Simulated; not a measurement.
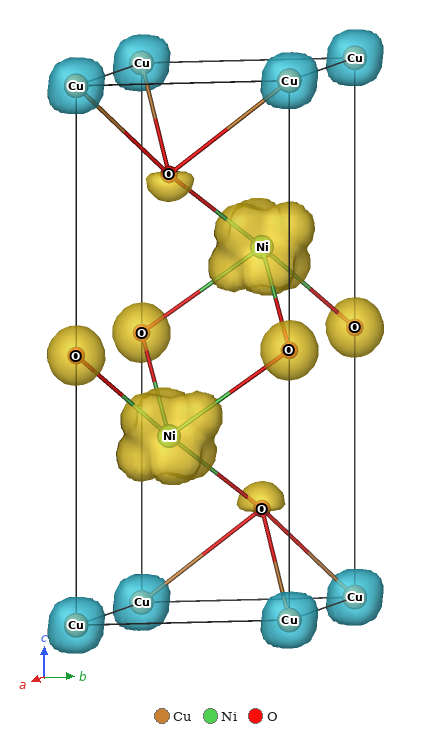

Figure. CuNi$_{2}$O$_{3}$. Isosurfaces of the spin density (up minus down) at +0.2 (yellow) and −0.2 e/Å³ (cyan), seen slightly off an axis. Sticks mark near contacts.

Space group P-3m1; a generated structure, not necessarily the stable one; changed on purpose from its base cell (volume × 0.97, shape and atoms relaxed); computed pressure about 6 GPa in this cell; the SCF solution may not be the lowest one; the program warned that another magnetic order may lie lower; spin-polarised.

Computed with DFT PBE, scalar-relativistic, plane waves, PAW.

Where is the spin, and how is it ordered?

The largest spin moments sit on Ni: +1.3 μB (×2) in one cell of 6 atoms, with smaller moments on other sites: Cu (up to −0.18 μB) and O (up to +0.20 μB): parallel moments on the main sites in this solution. The cell of the calculation (6 atoms) carries 3.0 μB of net spin moment.

Cost: the PBE fixed-volume relaxation behind this (6 atoms in its input) took 2.6 min on one thread of Intel Xeon Platinum 8259CL (Skylake/Cascade Lake), with a peak memory of 0.63 GiB. The host was shared with other jobs. The program was a development build.
